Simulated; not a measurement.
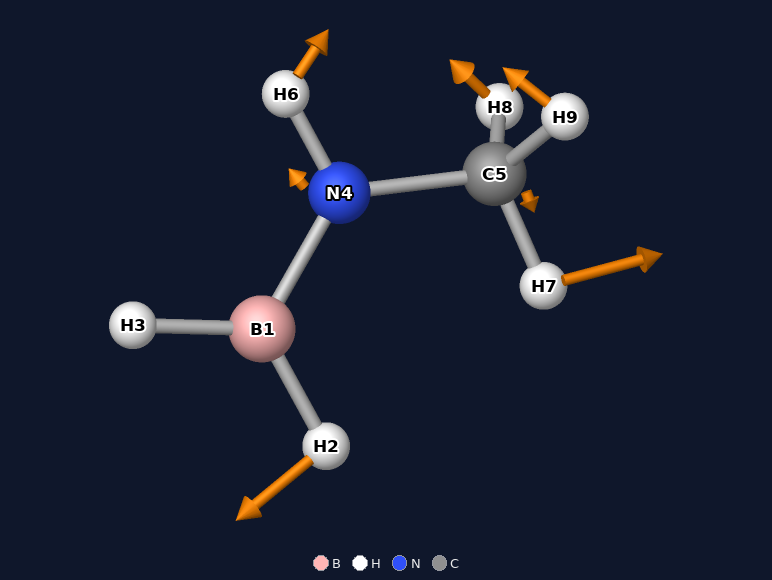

The arrows show one normal mode. Harmonic vibrations computed with RKS PBE0-D4/def2-TZVP at a stationary point of the same level.

Q: Describe the motion.

A: Mostly angle bending.

Q: At what wavenumber does it lie?

A: 1173 cm⁻¹; it is mode 9 of 21 counted from the lowest.

Timing: the PBE0-D4/def2-TZVP vibrational analysis behind this (9 atoms in its input) took 31 s (wall time) on 4 threads (processor not recorded). The program was a development build.
